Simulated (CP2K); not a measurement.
**CH4N2S (SMILES [H]/N=C(/N)S): a chain of runs**

We compute energy and gradient (B3LYP/DZVP-MOLOPT-PBE0-GTH), then energy and gradient (B3LYP/DZVP-MOLOPT-PBE0-GTH), then energy and forces (B3LYP/DZVP-MOLOPT-PBE0-GTH) of CH4N2S. The setting varied is the eps schwarz. 

The calculation is run with CP2K 2026.2.

3 further runs of the same task are left out: 3 set aside as unsound or not needed.

**1. The structure to begin with**

The species is CH4N2S (8 atoms), meant as a singlet with charge 0. SMILES: `[H]/N=C(/N)S`. The coordinates come from a GFN2-xTB relaxation. This is one conformer, not always the lowest.

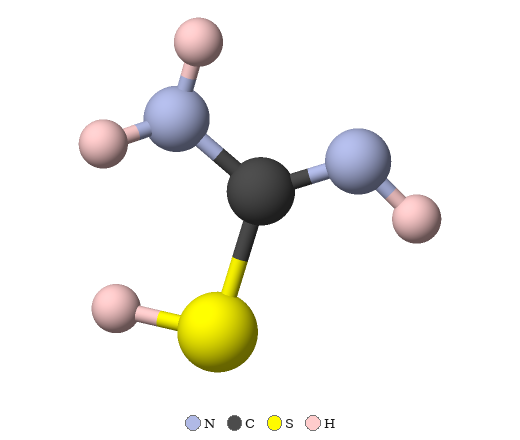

The structure, seen from a chosen angle (nitrogen light blue, carbon dark grey, sulfur yellow, hydrogen pink).

**2. Energy and gradient at B3LYP/DZVP-MOLOPT-PBE0-GTH (core potential, admm exchange PBEX, admm type ADMM2, eps schwarz 1e-07) (run 4)**

Contents of gas.inp:

```
&global
 project gas
 run_type ENERGY_FORCE
 print_level MEDIUM
&end

&force_eval
 method QS
 &dft
  basis_set_file_name BASIS_MOLOPT_UZH
  basis_set_file_name BASIS_ADMM_UZH
  potential_file_name POTENTIAL_UZH
  &qs
   method GPW
   eps_default 1.0E-10
  &end
  &mgrid
   cutoff 400
   rel_cutoff 50
   ngrids 4
  &end
  &poisson
   periodic NONE
   poisson_solver MULTIPOLE
  &end
  &scf
   scf_guess ATOMIC
   eps_scf 1.0E-06
   max_scf 30
   &ot
    minimizer DIIS
    preconditioner FULL_ALL
   &end
   &outer_scf
    eps_scf 1.0E-06
    max_scf 8
   &end
  &end
  &xc
   &xc_functional
    &hyb_gga_xc_b3lyp
    &end
   &end
   &hf
    fraction 0.2
    &screening
     eps_schwarz 1.0E-07
    &end
    &memory
     max_memory 1750
    &end
   &end
  &end
  &auxiliary_density_matrix_method
   admm_type ADMM2
   exch_correction_func PBEX
  &end
  &print
   &moments
    periodic F
    reference COM
    max_moment 1
   &end
   &mo_cubes
    nlumo 3
    nhomo -1
    write_cube F
   &end
   &hirshfeld OFF
   &end
  &end
 &end
 &subsys
  &cell
   abc 10.3 10.4 8.7
   periodic NONE
  &end
  &coord
   UNIT bohr
   N     -1.6358225     2.4115740    -0.7987872
   C     -0.4836943     0.4206341    -0.2644294
   N      1.6764705     0.4287978     1.1238957
   S     -1.5563217    -2.7428052    -1.1008789
   H     -3.3124253     2.2429726    -1.6940828
   H      2.3954357     2.1680450     1.4298046
   H      2.9565332    -0.9479622     0.8287961
   H     -0.0401945    -3.9812372     0.4757008
  &end
  &topology
   &center_coordinates
   &end
  &end
  &kind N
   basis_set ORB DZVP-MOLOPT-PBE0-GTH-q5
   basis_set AUX_FIT admm-dzp-q5
   potential GTH-PBE0-q5
  &end
  &kind C
   basis_set ORB DZVP-MOLOPT-PBE0-GTH-q4
   basis_set AUX_FIT admm-dzp-q4
   potential GTH-PBE0-q4
  &end
  &kind S
   basis_set ORB DZVP-MOLOPT-PBE0-GTH-q6
   basis_set AUX_FIT admm-dzp-q6
   potential GTH-PBE0-q6
  &end
  &kind H
   basis_set ORB DZVP-MOLOPT-PBE0-GTH-q1
   basis_set AUX_FIT admm-dzp-q1
   potential GTH-PBE0-q1
  &end
 &end
 &print
  &forces ON
  &end
 &end
&end
```

On the command line:

```console
$ OMP_NUM_THREADS=2 cp2k.psmp -i gas.inp > gas.out 2>&1
```

Log:

```text
CP2K| version string:                                       CP2K version 2026.2
[...]
 GLOBAL| Method name                                                        CP2K
[...]
 GLOBAL| Run type                                                   ENERGY_FORCE
[...]
 DFT| Spin restricted Kohn-Sham (RKS) calculation                            RKS
 DFT| Multiplicity                                                             1
[...]
 DFT| Charge                                                                   0
[...]
 FUNCTIONAL| HYB_GGA_XC_B3LYP:
[...]
 QS| Method:                                                                 GPW
[...]
 QS| Density cutoff [a.u.]:                                                200.0
[...]
 QS| Relative density cutoff [a.u.]:                                        25.0
[...]
                             - Atoms:                                          8
[...]
                             - Spherical basis functions:                     72
[...]
 Number of electrons:                                                         24
[...]
     1 OT DIIS     0.15E+00    2.7     0.19941789       -35.0066428088 -3.50E+01
[...]
  *** SCF run converged in    29 steps ***
[...]
  Overlap energy of the core charge distribution:               0.00000142579865
  Self energy of the core charge distribution:                -92.49174535468198
  Core Hamiltonian energy:                                     26.27359262512894
  Hartree energy:                                              38.55155771767513
  Exchange-correlation energy:                                 -8.67286798863371
  Hartree-Fock Exchange energy:                                -1.81341660034605
  Total energy:                                               -38.15287817505902
[...]
 ENERGY| Total FORCE_EVAL ( QS ) energy [hartree]            -38.152878175131384
[...]
```

It took 62 s on 2 threads of Arm Neoverse V1, shared host; peak memory 1 GiB.

**3. Energy and forces at B3LYP/DZVP-MOLOPT-PBE0-GTH (core potential, admm exchange PBEX, admm type ADMM2, eps schwarz 1e-09) (run 5)**

Contents of gas.inp:

```
&FORCE_EVAL
  METHOD QUICKSTEP
  &DFT
    BASIS_SET_FILE_NAME BASIS_MOLOPT_UZH
    BASIS_SET_FILE_NAME BASIS_ADMM_UZH
    POTENTIAL_FILE_NAME POTENTIAL_UZH
    CHARGE 0
    MULTIPLICITY 1
    &QS
      METHOD GPW
      EPS_DEFAULT 1.0E-10
    &END QS
    &MGRID
      CUTOFF 400
      REL_CUTOFF 50
      NGRIDS 4
    &END MGRID
    &POISSON
      PERIODIC NONE
      POISSON_SOLVER MULTIPOLE
    &END POISSON
    &SCF
      SCF_GUESS ATOMIC
      EPS_SCF 1.0E-06
      MAX_SCF 30
      &OT ON
        MINIMIZER DIIS
        PRECONDITIONER FULL_ALL
      &END OT
      &OUTER_SCF
        EPS_SCF 1.0E-06
        MAX_SCF 8
      &END OUTER_SCF
    &END SCF
    &XC
      &XC_FUNCTIONAL
        &HYB_GGA_XC_B3LYP
        &END HYB_GGA_XC_B3LYP
      &END XC_FUNCTIONAL
      &HF
        FRACTION 0.2
        &SCREENING
          EPS_SCHWARZ 1.0E-09
          SCREEN_ON_INITIAL_P F
        &END SCREENING
        &INTERACTION_POTENTIAL
          POTENTIAL_TYPE COULOMB
        &END INTERACTION_POTENTIAL
        &MEMORY
          MAX_MEMORY 1750
        &END MEMORY
      &END HF
    &END XC
    &AUXILIARY_DENSITY_MATRIX_METHOD
      ADMM_TYPE ADMM2
      EXCH_CORRECTION_FUNC PBEX
    &END AUXILIARY_DENSITY_MATRIX_METHOD
    &PRINT
      &MOMENTS
        PERIODIC F
        REFERENCE COM
        MAX_MOMENT 1
      &END MOMENTS
      &MO_CUBES
        NLUMO 3
        NHOMO -1
        WRITE_CUBE F
      &END MO_CUBES
      &HIRSHFELD OFF
      &END HIRSHFELD
    &END PRINT
  &END DFT
  &SUBSYS
    &CELL
      ABC [angstrom] 10.3 10.4 8.7
      PERIODIC NONE
    &END CELL
    &COORD
      UNIT bohr
      N     -1.6358225     2.4115740    -0.7987872
      C     -0.4836943     0.4206341    -0.2644294
      N      1.6764705     0.4287978     1.1238957
      S     -1.5563217    -2.7428052    -1.1008789
      H     -3.3124253     2.2429726    -1.6940828
      H      2.3954357     2.1680450     1.4298046
      H      2.9565332    -0.9479622     0.8287961
      H     -0.0401945    -3.9812372     0.4757008
    &END COORD
    &TOPOLOGY
      &CENTER_COORDINATES
      &END CENTER_COORDINATES
    &END TOPOLOGY
    &KIND N
      BASIS_SET ORB DZVP-MOLOPT-PBE0-GTH-q5
      BASIS_SET AUX_FIT admm-dzp-q5
      POTENTIAL GTH-PBE0-q5
    &END KIND
    &KIND C
      BASIS_SET ORB DZVP-MOLOPT-PBE0-GTH-q4
      BASIS_SET AUX_FIT admm-dzp-q4
      POTENTIAL GTH-PBE0-q4
    &END KIND
    &KIND S
      BASIS_SET ORB DZVP-MOLOPT-PBE0-GTH-q6
      BASIS_SET AUX_FIT admm-dzp-q6
      POTENTIAL GTH-PBE0-q6
    &END KIND
    &KIND H
      BASIS_SET ORB DZVP-MOLOPT-PBE0-GTH-q1
      BASIS_SET AUX_FIT admm-dzp-q1
      POTENTIAL GTH-PBE0-q1
    &END KIND
  &END SUBSYS
  &PRINT
    &FORCES ON
    &END FORCES
  &END PRINT
&END FORCE_EVAL

&GLOBAL
  PROJECT gas
  RUN_TYPE ENERGY_FORCE
  PRINT_LEVEL MEDIUM
&END GLOBAL
```

On the command line:

```console
$ OMP_NUM_THREADS=2 cp2k.psmp gas.inp > gas.out
```

Log:

```text
CP2K| version string:                                       CP2K version 2026.2
[...]
 GLOBAL| Method name                                                        CP2K
[...]
 GLOBAL| Run type                                                   ENERGY_FORCE
[...]
 DFT| Spin restricted Kohn-Sham (RKS) calculation                            RKS
 DFT| Multiplicity                                                             1
[...]
 DFT| Charge                                                                   0
[...]
 FUNCTIONAL| HYB_GGA_XC_B3LYP:
[...]
 QS| Method:                                                                 GPW
[...]
 QS| Density cutoff [a.u.]:                                                200.0
[...]
 QS| Relative density cutoff [a.u.]:                                        25.0
[...]
                             - Atoms:                                          8
[...]
                             - Spherical basis functions:                     72
[...]
 Number of electrons:                                                         24
[...]
     1 OT DIIS     0.15E+00    2.7     0.19941788       -35.0066429601 -3.50E+01
[...]
  *** SCF run converged in    29 steps ***
[...]
  Overlap energy of the core charge distribution:               0.00000142579865
  Self energy of the core charge distribution:                -92.49174535468198
  Core Hamiltonian energy:                                     26.27359253150884
  Hartree energy:                                              38.55155777269021
  Exchange-correlation energy:                                 -8.67286795975146
  Hartree-Fock Exchange energy:                                -1.81341658393470
  Total energy:                                               -38.15287816837044
[...]
 ENERGY| Total FORCE_EVAL ( QS ) energy [hartree]            -38.152878168442832
[...]
```

It took 62 s on 2 threads of Arm Neoverse V1, shared host; peak memory 1 GiB.

**4. Energy and gradient at B3LYP/DZVP-MOLOPT-PBE0-GTH (core potential, admm exchange PBEX, admm type ADMM2, eps schwarz 1e-11) (run 6)**

Contents of job.inp:

```
&GLOBAL
  PROJECT_NAME job
  RUN_TYPE ENERGY_FORCE
  PRINT_LEVEL MEDIUM
&END GLOBAL
&FORCE_EVAL
  METHOD QUICKSTEP
  &DFT
    BASIS_SET_FILE_NAME BASIS_MOLOPT_UZH
    BASIS_SET_FILE_NAME BASIS_ADMM_UZH
    POTENTIAL_FILE_NAME POTENTIAL_UZH
    &QS
      METHOD GPW
      EPS_DEFAULT 1.0E-10
    &END QS
    &MGRID
      CUTOFF 400
      REL_CUTOFF 50
      NGRIDS 4
    &END MGRID
    &POISSON
      PERIODIC NONE
      POISSON_SOLVER MULTIPOLE
    &END POISSON
    &SCF
      SCF_GUESS ATOMIC
      EPS_SCF 1.0E-06
      MAX_SCF 30
      &OT
        MINIMIZER DIIS
        PRECONDITIONER FULL_ALL
      &END OT
      &OUTER_SCF
        EPS_SCF 1.0E-06
        MAX_SCF 8
      &END OUTER_SCF
    &END SCF
    &XC
      &XC_FUNCTIONAL
        &HYB_GGA_XC_B3LYP
        &END HYB_GGA_XC_B3LYP
      &END XC_FUNCTIONAL
      &HF
        FRACTION 0.2
        &SCREENING
          EPS_SCHWARZ 1.0E-11
        &END SCREENING
        &MEMORY
          MAX_MEMORY 1750
        &END MEMORY
      &END HF
    &END XC
    &AUXILIARY_DENSITY_MATRIX_METHOD
      ADMM_TYPE ADMM2
      EXCH_CORRECTION_FUNC PBEX
    &END AUXILIARY_DENSITY_MATRIX_METHOD
    &PRINT
      &MOMENTS
        PERIODIC F
        REFERENCE COM
        MAX_MOMENT 1
      &END MOMENTS
      &MO_CUBES
        NLUMO 3
        NHOMO -1
        WRITE_CUBE F
      &END MO_CUBES
      &HIRSHFELD OFF
      &END HIRSHFELD
    &END PRINT
  &END DFT
  &SUBSYS
    &CELL
      ABC 10.3 10.4 8.7
      PERIODIC NONE
    &END CELL
    &COORD
      UNIT bohr
      N     -1.6358225     2.4115740    -0.7987872
      C     -0.4836943     0.4206341    -0.2644294
      N      1.6764705     0.4287978     1.1238957
      S     -1.5563217    -2.7428052    -1.1008789
      H     -3.3124253     2.2429726    -1.6940828
      H      2.3954357     2.1680450     1.4298046
      H      2.9565332    -0.9479622     0.8287961
      H     -0.0401945    -3.9812372     0.4757008
    &END COORD
    &TOPOLOGY
      &CENTER_COORDINATES
      &END CENTER_COORDINATES
    &END TOPOLOGY
    &KIND N
      BASIS_SET ORB DZVP-MOLOPT-PBE0-GTH-q5
      BASIS_SET AUX_FIT admm-dzp-q5
      POTENTIAL GTH-PBE0-q5
    &END KIND
    &KIND C
      BASIS_SET ORB DZVP-MOLOPT-PBE0-GTH-q4
      BASIS_SET AUX_FIT admm-dzp-q4
      POTENTIAL GTH-PBE0-q4
    &END KIND
    &KIND S
      BASIS_SET ORB DZVP-MOLOPT-PBE0-GTH-q6
      BASIS_SET AUX_FIT admm-dzp-q6
      POTENTIAL GTH-PBE0-q6
    &END KIND
    &KIND H
      BASIS_SET ORB DZVP-MOLOPT-PBE0-GTH-q1
      BASIS_SET AUX_FIT admm-dzp-q1
      POTENTIAL GTH-PBE0-q1
    &END KIND
  &END SUBSYS
  &PRINT
    &FORCES ON
    &END FORCES
  &END PRINT
&END FORCE_EVAL
```

On the command line:

```console
$ OMP_NUM_THREADS=2 cp2k.psmp job.inp > job.out
```

Log:

```text
CP2K| version string:                                       CP2K version 2026.2
[...]
 GLOBAL| Method name                                                        CP2K
[...]
 GLOBAL| Run type                                                   ENERGY_FORCE
[...]
 DFT| Spin restricted Kohn-Sham (RKS) calculation                            RKS
 DFT| Multiplicity                                                             1
[...]
 DFT| Charge                                                                   0
[...]
 FUNCTIONAL| HYB_GGA_XC_B3LYP:
[...]
 QS| Method:                                                                 GPW
[...]
 QS| Density cutoff [a.u.]:                                                200.0
[...]
 QS| Relative density cutoff [a.u.]:                                        25.0
[...]
                             - Atoms:                                          8
[...]
                             - Spherical basis functions:                     72
[...]
 Number of electrons:                                                         24
[...]
     1 OT DIIS     0.15E+00    2.7     0.19941788       -35.0066429592 -3.50E+01
[...]
  *** SCF run converged in    29 steps ***
[...]
  Overlap energy of the core charge distribution:               0.00000142579865
  Self energy of the core charge distribution:                -92.49174535468198
  Core Hamiltonian energy:                                     26.27359253260251
  Hartree energy:                                              38.55155777178989
  Exchange-correlation energy:                                 -8.67286795991497
  Hartree-Fock Exchange energy:                                -1.81341658405465
  Total energy:                                               -38.15287816846055
[...]
 ENERGY| Total FORCE_EVAL ( QS ) energy [hartree]            -38.152878168532837
[...]
```

Wall time 62 s (2 threads of Arm Neoverse V1, shared host); peak memory 1 GiB.

**5. Summary of results**

| quantity | value |
| --- | --- |
| run 4, B3LYP/DZVP-MOLOPT-PBE0-GTH: total energy | -38.15288 Eh |
| run 4, B3LYP/DZVP-MOLOPT-PBE0-GTH: dipole moment | 2.47 D |
| run 4, B3LYP/DZVP-MOLOPT-PBE0-GTH: HOMO energy | -6.80 eV |
| run 4, B3LYP/DZVP-MOLOPT-PBE0-GTH: LUMO energy | 0.40 eV |
| run 4, B3LYP/DZVP-MOLOPT-PBE0-GTH: HOMO–LUMO gap | 7.20 eV |
| run 4, B3LYP/DZVP-MOLOPT-PBE0-GTH: largest force on an atom | 2.024 eV/Å |
| run 5, B3LYP/DZVP-MOLOPT-PBE0-GTH: largest force on an atom | 2.023 eV/Å |

In words: The largest force (run 4, B3LYP/DZVP-MOLOPT-PBE0-GTH) is 2.02 eV/Å: the shape isn't a stationary point for this species at this level. The largest force (run 6, B3LYP/DZVP-MOLOPT-PBE0-GTH) is 2.02 eV/Å: the shape isn't a stationary point for this species at this level. The largest force (run 5, B3LYP/DZVP-MOLOPT-PBE0-GTH) is 2.02 eV/Å: the shape isn't a stationary point for this species at this level.
